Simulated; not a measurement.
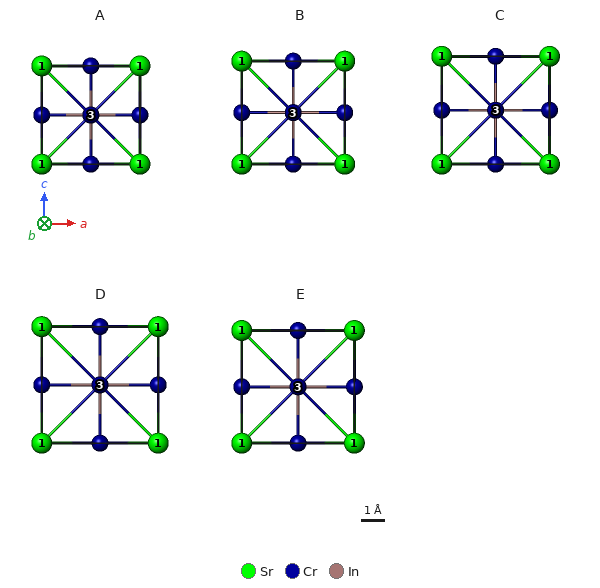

5 geometries from one relaxation of crystalline SrCr$_{3}$In (built on the cubic perovskite type) (coarse preliminary run), in shuffled order. The picture is a ball-and-stick view of the cell of the calculation, seen along the b axis.

Case: cubic perovskite type (Pm-3m, No. 221).

These are results of an electronic-structure code, DFT PBE, scalar-relativistic, plane waves, PAW, not measurements. Set-up: plane-wave cutoff 420 eV; k-point mesh 4 × 4 × 4; occupations gaussian; smearing width 0.1 eV; collinear spin; cell and atoms relaxed; force threshold 0.04 eV/Å; at most 70 steps.

**Put them in the order of the run, from the start to the converged end.**

A, B, C, E, D. They are steps 0, 1, 2, 3, 8, at +1197 meV per atom, +572 meV per atom, +229 meV per atom, +107 meV per atom relative to the last. No atom moves by more than 0.005 Å relative to the cell. The volume changes by +67.0 %, with a = b = c 4.434 → 5.260 Å (+18.6 %). Near-neighbour distances that change, for instance: Cr–Sr 3.135 → 3.720 Å, Cr–In 2.217 → 2.630 Å. The space group stays Pm-3m (No. 221). The energy falls by 1197 meV per atom in 6 accepted moves (8 points after the start). All forces vanish by symmetry, so only the cell relaxes. Pressure: 49.64 GPa at the start and 0.21 GPa at the end. The SCF was repeated twice at an unchanged geometry on a basis and grid sized afresh for the cell, which shifted the energy by 72.2 meV per atom at most. Cost: 69 s on 1 thread of Intel(R) Xeon(R) Platinum 8259CL CPU @ 2.50GHz (Skylake/Cascade Lake), on a shared host, peak memory 0.56 GiB.
